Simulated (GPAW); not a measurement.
## Rh chain with two Si atoms in line: current against bias, fitted and tested on a withheld row

System: Rh chain with two Si atoms in line, 16 Rh and 2 Si in the cell. Cell as run: a = 9.000, b = 9.000, c = 41.132 Å, angles 90.0, 90.0, 90.0°, 18 atoms. From the study “A Rh chain with two Si atoms in line: relaxation, then transmission at several levels”.

Method: GPAW LCAO, PAW setups; relaxation of the junction within the symmetry of its start, lead ends held; GPAW LCAO, PAW setups; Landauer transmission from Green's functions with principal layers (ASE), zero bias (GPAW 26.7.0). Settings shared by all rows: DZP basis, PBE, grid spacing 0.2 Å, smearing width 0.1 eV, energies (-2, 2, 0.025) eV, broadening 0.0001 eV, 1×1×2 SCF mesh, 10 k-points along the leads, period 11.5 Å, temperature 300 K. The leads kept an estimated spacing and the cell its length, so the junction may be under some tension or compression. The geometry comes from the orbital basis, which tends to overbind, and kept the symmetry of the start, so a structure of lower symmetry may lie lower. The run had no spin polarisation, so a magnetic state, which chains and small molecules with open shells often have, wasn't tested. The currents use the zero-bias T(E) throughout, which holds only while the bias is small against the distance to the nearest feature.

Current through one cell, from the zero-bias transmission. not self-consistent under bias; the bias window is split evenly.

Results; the value marked ? is withheld:

| bias (V) | current (μA) |
| --- | --- |
| 0.1 | 19.4 |
| 0.2 | 38.8 |
| 0.5 | 96.1 |
| 1 | 186.8 |
| 1.5 | ? |
| 2 | 325.2 |

Q: What current should the row at bias = 1.5 V hold? Fit a suitable law to the other rows.

**Law.** With a transmission fixed at zero bias and a window split evenly, the current is odd in the bias: the first term is the conductance and the next ones follow the change of the transmission across the window. In symbols, I = c1 V + c3 V³ + c5 V⁵, with current in μA.

**Fit.** Least squares on 5 rows gives c1 = 194.026, c3 = -7.0211 and c5 = -0.20884.

```
bias (V)  computed     fit  computed − fit
     0.1      19.4   19.40            0.00
     0.2      38.8   38.75            0.05
     0.5      96.1   96.13           -0.03
       1     186.8  186.80            0.00
       2     325.2  325.20            0.00
```

In this fit the linear term is a conductance of 2.5 G₀ (G₀ = 77.48 μS).

**Prediction.** At bias = 1.5 V the law predicts 265.76 μA. The computed value is 266.1 μA, 0.34 above the prediction (0.1 % of it). The row lies between fitted rows, so this is an interpolation. The miss is 13 times the rms residual of the fit, 0.03.

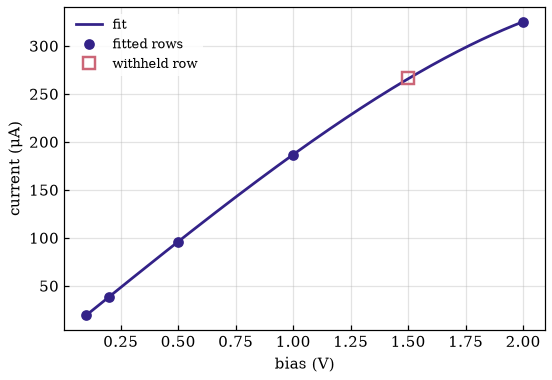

The rows, the fitted law and the withheld row.

Run time: 4.9 min on 1 thread of Arm Neoverse V1, shared host (GPAW, transmission, PBE, LCAO, SiRh8, 18 atoms, k-mesh 1×1×2, basis dzp, transverse mesh 1×1).

[Logs are printed without paths, hosts, clocks, repeated set-up lines and the standing remarks that a program may print on its own settings, such as how far it seeks lower states.]

[Hosts, paths, dates, database ids (printed as entryN), source tags and the programs' standing remarks are cut or masked in the printed files.]
